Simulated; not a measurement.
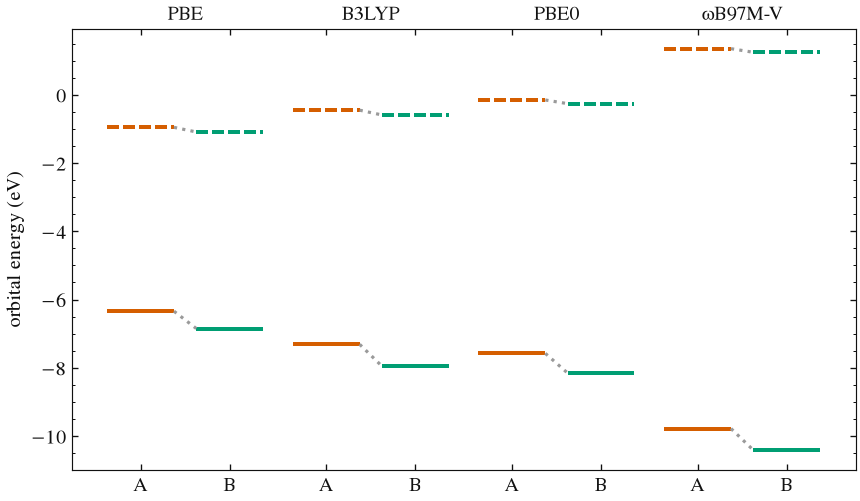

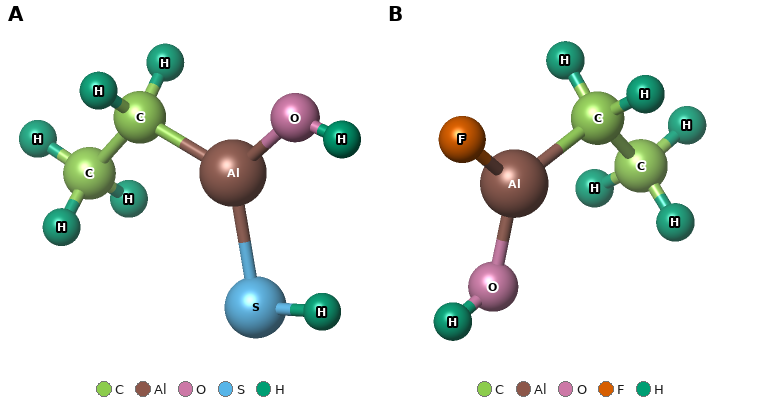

One change: A, C₂H₇AlOS (SMILES C[CH2][Al]([OH])[SH]), becomes B, C₂H₆AlFO (SMILES C[CH2][Al]([OH])[F]). SH on Al is replaced by F. HOMO (solid) and LUMO (dashed) computed in def2-TZVPP at PBE0-D4/def2-TZVP geometries, both minima by their frequencies, gas phase. Empty levels above zero depend strongly on the basis.

What does the change do to HOMO and LUMO?

Answer. PBE: the HOMO falls by 0.51 eV, the LUMO falls by 0.14 eV, and the separation goes from 5.39 to 5.76 eV. B3LYP: the HOMO falls by 0.64 eV, the LUMO falls by 0.14 eV, and the separation goes from 6.86 to 7.36 eV. PBE0: the HOMO falls by 0.58 eV, the LUMO falls by 0.11 eV, and the separation goes from 7.43 to 7.90 eV. ωB97M-V: the HOMO falls by 0.63 eV, the LUMO falls by 0.11 eV, and the separation goes from 11.13 to 11.66 eV.

Do the functionals agree on the effect?

Answer. They agree on the direction for both levels; the HOMO shift lies between −0.64 and −0.51 eV and the LUMO shift between −0.14 and −0.11 eV, while the separations themselves differ by up to 5.9 eV between functionals.

Known limits of this run: one conformer of each flexible molecule.
